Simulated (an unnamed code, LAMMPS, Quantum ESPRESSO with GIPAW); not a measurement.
# Si6B8CaO25: 11B MQMAS, from peak positions to sites

The model is a borosilicate glass of 40 atoms, Si6B8CaO25, relaxed by DFT; shifts by GIPAW (PBE, against BF3·OEt2), field gradients by PAW. The triple-quantum MAS spectrum is simulated at 18.8 T (256.9 MHz, spin 3/2), sheared, with both axes in ppm so that δ_F1 = δ_iso − (10/17) δ_QIS and the centre of gravity δ_F2 = δ_iso + δ_QIS.

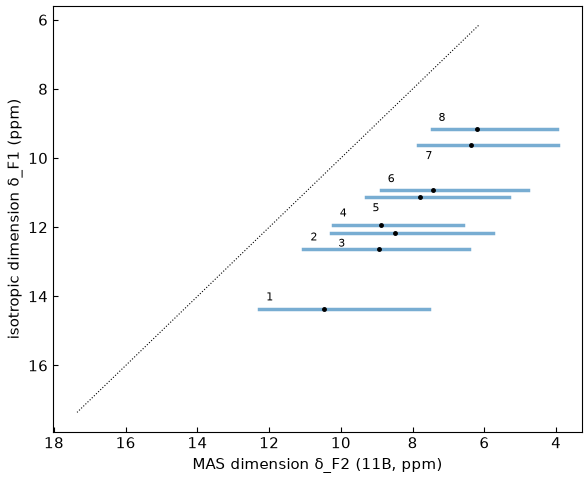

Each bar is the ridge of one atom, or of like atoms, drawn over its width; the dot is its centre of gravity, and the dotted line is δ_F1 = δ_F2.

| ridge | atoms | δ_F1 (ppm) | δ_F2 (ppm) |
| --- | --- | --- | --- |
| 1 | 1 | 14.36 | 10.47 |
| 2 | 1 | 12.62 | 8.93 |
| 3 | 1 | 12.16 | 8.49 |
| 4 | 1 | 11.93 | 8.87 |
| 5 | 1 | 11.13 | 7.80 |
| 6 | 1 | 10.94 | 7.42 |
| 7 | 1 | 9.62 | 6.38 |
| 8 | 1 | 9.17 | 6.20 |

**Question.** Find δ_iso and P_Q for each ridge.

δ_iso = (17 δ_F1 + 10 δ_F2) / 27 and δ_QIS = (17/27)(δ_F2 − δ_F1) = −25000 (P_Q/ν0)² ppm, with P_Q = |C_Q| (1 + η²/3)^½.

| ridge | δ_iso (ppm) | P_Q (MHz) | surroundings in the model | mean bond (Å) | bridge angle (°) |
| --- | --- | --- | --- | --- | --- |
| 1 | 12.9 | 2.54 | B[3] | 1.379 | 136 |
| 2 | 11.3 | 2.48 | B[3] | 1.382 | 135 |
| 3 | 10.8 | 2.47 | B[3] | 1.372 | 140 |
| 4 | 10.8 | 2.25 | B[3] | 1.370 | 137 |
| 5 | 9.9 | 2.35 | B[3] | 1.376 | 142 |
| 6 | 9.6 | 2.42 | B[3] | 1.374 | 144 |
| 7 | 8.4 | 2.32 | B[3] | 1.373 | 148 |
| 8 | 8.1 | 2.22 | B[3] | 1.376 | 147 |

The last columns come from the model and can't be read from the spectrum alone. Over the 8 sites of class B[3], δ_iso falls with the mean bridging angle, by 0.30 ppm for each degree (correlation -0.91; few points, so a rough guide). A cell this small, quenched at 10 K/ps, samples local units but gives no reliable shares of them. Strain and the lack of motion tend to raise the couplings of tetrahedral and modifier sites above measured ones. The response used a single k-point, (¼, ¼, ¼). In tests on three oxide cells of about 25 atoms that left errors of 1 to 3.5 ppm on Si and Al, under 1 ppm on B, Li and H and 5 to 12 ppm on O (r.m.s., against a shifted 2×2×2 mesh); other nuclei were not tested. Spans missed by up to 10 ppm on Si and Al and by tens of ppm on O, so none are given for anions. The reference line of 11B has a scatter of 0.19 ppm.

Wall times in the study that this comes from, which may hold more runs than are used here (PBE, CaSi6B8O25, 40 atoms), on shared hosts:

| program | run | k-mesh | cutoff | hardware | wall time |
| --- | --- | --- | --- | --- | --- |
| unnamed code | SCF and fields at the nuclei | 2×2×2 | 420 eV | 4 threads of Arm Neoverse V2 | 18 s |

Each time is that of one step. Some steps read the files of earlier runs, which need not all be listed here.

[Hosts, paths, dates, database ids (printed as entryN), source tags and the programs' standing remarks are cut or masked in the printed files.]

[Where a shifted k mesh is named, it is that of the shielding runs; field gradients and relaxations by the unnamed code can have run on the unshifted mesh.]

[This study's Quantum ESPRESSO runs used a patched development version (8.0dev).]
